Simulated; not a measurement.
# Where the states of amorphous Ge₂Sb₂Te₅ with 5 at. % N lie

Amorphous Ge₂Sb₂Te₅ with 5 at. % N. The cell has 76 atoms. It was melted and quenched with a machine-learned potential, then relaxed with the functional used here. Computed with PBE (a plane-wave cutoff of 420 eV and the Γ point alone). The curves show what each element contributes.

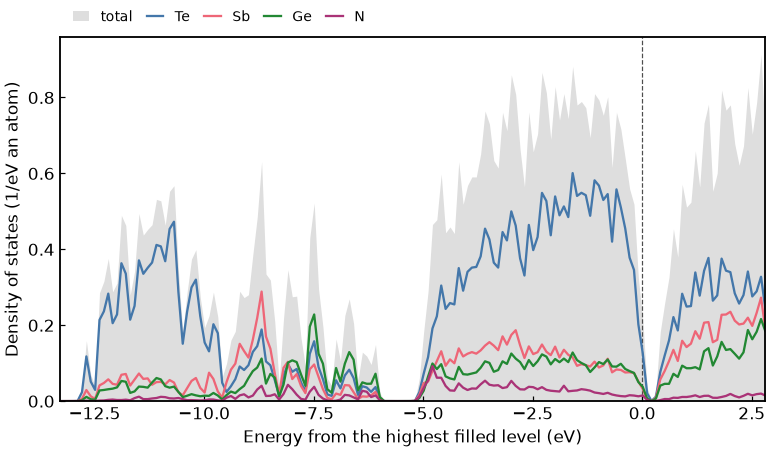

Filled and empty levels are 0.4 eV apart. Only the Γ point was run; other k-points may narrow this a little. The uppermost 1.5 eV of filled states are mostly Te p (about 70 %). In the first eV above the gap, Te p has the largest share (about 45 %). Gaps from PBE are as a rule too small. Spin–orbit coupling is left out. Another cell of the same composition would give somewhat different levels, above all at the edges of the gap, where single levels can stand apart from the rest.

Run time: 60 s on 4 threads of Arm Neoverse V1, shared host (SCF and DOS, PBE+D3(BJ), Ge4Sb4Te10N, 76 atoms, k-mesh 1×1×1, cutoff 420 eV).
